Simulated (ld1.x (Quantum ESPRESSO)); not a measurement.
# Cd: generating and testing a PAW potential

Aim: build the potential from the settings below, then test how well it stands in for the atom: other configurations, scattering, ghost states and the plane-wave cutoff that it needs.

Method: ld1.x (Quantum ESPRESSO) 7.5, PBE, scalar-relativistic.

## 1. The design

Typed settings, in words:

```
element                 : cadmium (Cd, Z = 48)
type                    : PAW
frozen core             : [Ar] 3d10
valence charge          : 20
reference configuration : 4s2 4p6 4d10 5s2 5p0
partial waves           : 4s (bound): rcut 1.30, rcutus 1.50 bohr; 5s (bound): rcut 1.30, rcutus 1.50 bohr; 4p (bound): rcut 1.40, rcutus 1.65 bohr; 5p (bound, empty): rcut 1.40, rcutus 1.65 bohr; 4d (bound): rcut 1.55, rcutus 1.80 bohr; 4d channel at 0.9 Ry: rcut 1.55, rcutus 1.80 bohr
local potential         : all-electron potential smoothed inside 1.50 bohr (lloc = -1)
core correction         : Bessel-smoothed model core inside 0.75 bohr
augmentation charge     : PSQ, inside the norm-conserving radii
```

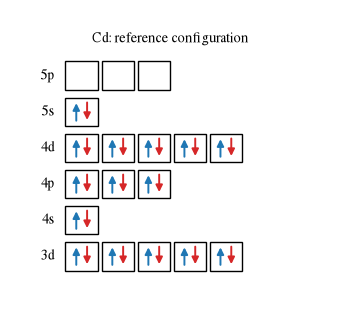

The outer shells as boxes. The arrows follow Hund's rule for the drawing; the calculation itself is spin-unpolarised.

An earlier all-electron run gives the scale for the radii.

All-electron outer shells of the reference configuration (PBE, scalar-relativistic, ld1.x):

| shell | level (eV) | outermost node (bohr) | outermost maximum (bohr) |
| --- | --- | --- | --- |
| 3p | -601.27 | 0.14 | 0.32 |
| 3d | -393.64 | – | 0.27 |
| 4s | -105.92 | 0.43 | 0.79 |
| 4p | -66.97 | 0.43 | 0.84 |
| 4d | -11.73 | 0.42 | 0.98 |
| 5s | -5.66 | 1.07 | 2.35 |
| 5p | -1.18 | 1.20 | 3.33 |

## 2. Generation

Cd.in reads:

```
 &input
   title='Cd', zed=48., rel=1, dft='PBE', iswitch=3,
   config='[Kr] 4d10 5s2 5p0',
   nld=3, rlderiv=1.95, eminld=-10.0, emaxld=5.0, deld=0.04
 /
 &inputp
   pseudotype=3, lpaw=.true., tm=.true., lloc=-1, rcloc=1.50,
   nlcc=.true., new_core_ps=.true., rcore=0.75,
   which_augfun='PSQ', rmatch_augfun_nc=.true.,
   file_pseudopw='Cd.UPF', file_wfcaegen='ae.wfc', file_wfcncgen='nc.wfc', file_beta='beta', file_chi='chi', file_wfcusgen='us.wfc'
 /
6
4S  1  0   2.00   0.00  1.30  1.50  0.0
5S  2  0   2.00   0.00  1.30  1.50  0.0
4P  2  1   6.00   0.00  1.40  1.65  0.0
5P  3  1   0.00   0.00  1.40  1.65  0.0
4D  3  2  10.00   0.00  1.55  1.80  0.0
4D  3  2   0.00   0.90  1.55  1.80  0.0
 &test
   configts(1)='4s2 4p6 4d10 5s2 5p0'
 /
```

Run with:

```bash
$ ld1.x < Cd.in > Cd.out
```

Output in Cd.out (without the banner and most projector matrices):

```text
     Program LD1 v.7.5
     --------------------------- All-electron run ----------------------------

     Cd
     scalar relativistic calculation

     atomic number is 48.00
     dft =PBE   lsd =0 sic =0 latt =0  beta=0.20 tr2=1.0E-14
     Exchange-correlation= PBE
                           (   1   4   3   4   0   0   0)
     mesh =1239 r(mesh) =  99.86297 a.u. xmin = -7.00 dx = 0.01250
     1 Ry =  13.60569312 eV, c = 137.03599908

     n l     nl                  e(Ry)          e(Ha)          e(eV)
     1 0     1S 1( 2.00)     -1949.6083      -974.8042    -26525.7728
     2 0     2S 1( 2.00)      -289.4416      -144.7208     -3938.0529
     2 1     2P 1( 6.00)      -259.7080      -129.8540     -3533.5072
     3 0     3S 1( 2.00)       -53.9458       -26.9729      -733.9697
     3 1     3P 1( 6.00)       -44.1926       -22.0963      -601.2706
     4 0     4S 1( 2.00)        -7.7848        -3.8924      -105.9175
     4 1     4P 1( 6.00)        -4.9220        -2.4610       -66.9671
     3 2     3D 1(10.00)       -28.9318       -14.4659      -393.6377
     4 2     4D 1(10.00)        -0.8624        -0.4312       -11.7329
     5 0     5S 1( 2.00)        -0.4159        -0.2080        -5.6592
     5 1     5P 1( 0.00)        -0.0870        -0.0435        -1.1835

     final scf error:  7.0E-15 reached in  26 iterations

     Etot =  -11189.313619 Ry,   -5594.656809 Ha, -152238.367353 eV

     Ekin =   11643.488319 Ry,    5821.744159 Ha,  158417.728944 eV
     Encl =  -27054.241347 Ry,  -13527.120673 Ha, -368091.705440 eV
     Eh   =    4530.042769 Ry,    2265.021385 Ha,   61634.371750 eV
     Exc  =    -308.603360 Ry,    -154.301680 Ha,   -4198.762607 eV

     normalization and overlap integrals

     s(1S/1S) =  1.000000  <r> =   0.0304  <r2> =    0.0012  r(max) =   0.0196
     s(2S/2S) =  1.000000  <r> =   0.1317  <r2> =    0.0204  r(max) =   0.1112
     s(2P/2P) =  1.000000  <r> =   0.1149  <r2> =    0.0161  r(max) =   0.0888
     s(3S/3S) =  1.000000  <r> =   0.3583  <r2> =    0.1468  r(max) =   0.3259
     s(3P/3P) =  1.000000  <r> =   0.3571  <r2> =    0.1480  r(max) =   0.3178
     s(4S/4S) =  1.000000  <r> =   0.8791  <r2> =    0.8757  r(max) =   0.7916
     s(4P/4P) =  1.000000  <r> =   0.9602  <r2> =    1.0567  r(max) =   0.8427
     s(3D/3D) =  1.000000  <r> =   0.3347  <r2> =    0.1333  r(max) =   0.2668
     s(4D/4D) =  1.000000  <r> =   1.2895  <r2> =    2.0329  r(max) =   0.9790
     s(5S/5S) =  1.000000  <r> =   2.8995  <r2> =    9.7602  r(max) =   2.3486
     s(5P/5P) =  1.000000  <r> =   4.5624  <r2> =   25.1869  r(max) =   3.3328

     ------------------------ End of All-electron run ------------------------

     --------------------- Generating PAW atomic setup --------------------

      Generating local potential from pseudized AE potential:
      Matching radius rcloc =   1.5000

      Local pseudo, rcloc= 1.498 Estimated cut-off energy=    11.32 Ry

      Computing core charge for nlcc:

       r > 0.75 : true rho core
      Core charge pseudized with two Bessel functions
      Integrated core pseudo-charge :   7.52
      Wfc-us  4S rcutus= 1.498  Estimated cut-off energy=    24.92 Ry
      Wfc-us  5S rcutus= 1.498  Estimated cut-off energy=    50.50 Ry
      Wfc-us  4P rcutus= 1.655  Estimated cut-off energy=    31.63 Ry
      Wfc-us  5P rcutus= 1.655  Estimated cut-off energy=    58.98 Ry
      Wfc-us  4D rcutus= 1.784  Estimated cut-off energy=    37.00 Ry
      Wfc-us  4D rcutus= 1.784  Estimated cut-off energy=    60.87 Ry

     Required augmentation: PSQ   radius:    1.800000

     Q pseudized with Bessel functions
     Expected ecutrho=     200.3741 due to l1=  1   l2=  2

     Estimated PAW energy = -606.110073 Ryd

     The PAW screened D coefficients
     7.25853     4.63272     0.00000     0.00000     0.00000     0.00000
     4.63272     2.03738     0.00000     0.00000     0.00000     0.00000
     0.00000     0.00000    -1.77664     0.69851     0.00000     0.00000
     0.00000     0.00000     0.69851     0.10852     0.00000     0.00000
     0.00000     0.00000     0.00000     0.00000    -0.97224    -0.45145
     0.00000     0.00000     0.00000     0.00000    -0.45145    -0.62037

     The PAW descreened D coefficients (US)
    -0.26335    -1.02914     0.00000     0.00000     0.00000     0.00000
    -1.02914    -2.12054     0.00000     0.00000     0.00000     0.00000
     0.00000     0.00000     1.94147    -0.80040     0.00000     0.00000
     0.00000     0.00000    -0.80040    -1.49704     0.00000     0.00000
     0.00000     0.00000     0.00000     0.00000     2.62931     1.83102
     0.00000     0.00000     0.00000     0.00000     1.83102    -0.18428

     ------------------- End of pseudopotential generation -------------------

     [... the all-electron block is printed once more ...]


     Computing logarithmic derivative in   1.95926
     Computing logarithmic derivative in   1.95926
     Computing the partial wave expansion
     R is outside the sphere for l=    0 j= 0.00
     R is outside the sphere for l=    0 j= 0.00
     R is outside the sphere for l=    1 j= 0.00
     R is outside the sphere for l=    1 j= 0.00
     R is outside the sphere for l=    2 j= 0.00
     R is outside the sphere for l=    2 j= 0.00

     ---------------------- Testing the pseudopotential ----------------------

     Cd
     scalar relativistic calculation

     atomic number is 48.00   valence charge is 20.00
     dft = SLA  PW   PBX  PBC   lsd =0 sic =0 latt =0  beta=0.20 tr2=1.0E-14
     mesh =1239 r(mesh) =  99.86297 xmin = -7.00 dx = 0.01250

     n l     nl             e AE (Ry)        e PS (Ry)    De AE-PS (Ry)
     1 0     4S   1( 2.00)       -7.78479       -7.78471       -0.00008
     2 1     4P   1( 6.00)       -4.92199       -4.92192       -0.00007
     3 2     4D   1(10.00)       -0.86235       -0.86231       -0.00004
     2 0     5S   1( 2.00)       -0.41595       -0.41594       -0.00001
     3 1     5P   1( 0.00)       -0.08698       -0.08698       -0.00000

     eps = 1.3E-15  iter =  8

     Etot =  -11189.313619 Ry,   -5594.656809 Ha, -152238.367353 eV
     Etotps =  -606.110063 Ry,    -303.055031 Ha,   -8246.547516 eV

     Ekin =     444.544431 Ry,     222.272216 Ha,    6048.335113 eV
     Encl =   -1033.296374 Ry,    -516.648187 Ha,  -14058.713364 eV
     Ehrt =     291.245612 Ry,     145.622806 Ha,    3962.598422 eV
     Ecxc =    -308.603733 Ry,    -154.301866 Ha,   -4198.767687 eV
     (Ecc =     -24.389280 Ry,     -12.194640 Ha,    -331.833059 eV)

     ---------------------- End of pseudopotential test ----------------------
```

Wall time 2.2 s (1 thread of Neoverse-V1, shared host). (Generation and the later configuration tests together.)

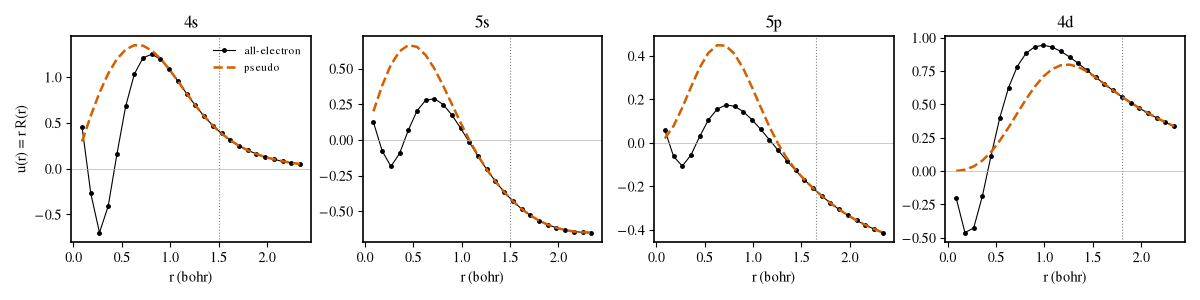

All-electron and pseudo partial waves (4s, 5s, 5p, 4d), with the matching radii dotted. The curves join 26 sampled radii, too few to resolve the innermost nodes.

[end of part 1 of 2]
